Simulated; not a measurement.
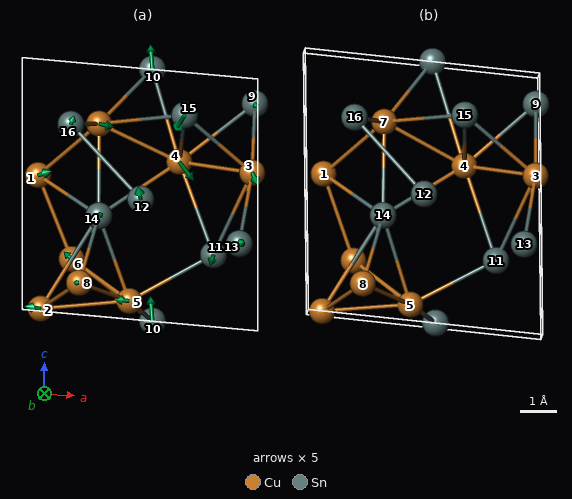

The structure of a crystal of CuSn (a generated structure, set up in P1) (coarse preliminary run) before (left) and after (right) a relaxation, at one scale. The green arrows give the displacements (the part carried along by the change of the cell is left out), 5 times their true length.

The picture is a ball-and-stick view of the cell of the calculation, reduced to other axes, seen along the b axis. Lengths and directions refer to the drawn axes.

Case: elements placed on the bcc lattice with like neighbours, relaxed further on a centred mesh.

Method: DFT PBE, scalar-relativistic, plane waves, PAW. (plane-wave cutoff 420 eV; k-point mesh 3 × 3 × 3; occupations gaussian; smearing width 0.1 eV; no spin polarisation; cell and atoms relaxed; force threshold 0.04 eV/Å; at most 25 steps)

**Describe what moved and what it gained.**

The atom that moves furthest relative to the cell is Sn15 (0.17 Å along [−1 3 −2]). By element the largest moves are Sn 0.17 Å, Cu 0.14 Å. Cell: a 6.621 → 6.609 Å (−0.2 %), b 6.756 → 6.595 Å (−2.4 %), c 7.120 → 7.404 Å (+4.0 %), α 98.2° → 100.0°, β 94.7° → 96.2°, γ 93.2° → 93.8°. Volume +0.4 %. Some distances before and after: Cu4–Sn10 3.003 → 3.300 Å, Cu2–Cu7 2.738 → 2.976 Å, Cu7–Sn15 3.209 → 3.007 Å, Cu5–Sn16 3.227 → 3.081 Å. Among the angles between lasting bonds that change: Cu4–Sn15–Cu5 85.3° → 95.1°, Cu3–Sn15–Cu5 132.5° → 141.9°, Cu2–Sn15–Cu4 91.5° → 95.7°. The space group stays P1 (No. 1). After 3 accepted moves (5 points after the start) the energy has fallen by 14.9 meV per atom. Largest force component: 0.21 eV/Å at the start, 0.023 eV/Å at the end. Pressure: 0.40 GPa at the start and 0.02 GPa at the end. The line search rejected the trial step at point 3 of the run. At 1 point the geometry stayed and the basis and grid were re-selected for the new cell (energy shift of less than 0.05 meV per atom at most each time).

Timing: the PBE cell relaxation behind this (16 atoms in its input) took 1.9 min of wall time on 4 threads of Intel Xeon Platinum 8488C (Sapphire Rapids), with a peak memory of 1.5 GiB. Launch command: `dft run input.yaml --threads 4 --pin off --max-ram 9216MiB --backend cpu --events-out ev --progress --plain --runs-dir out`. The host was shared with other jobs. The program was a development build.
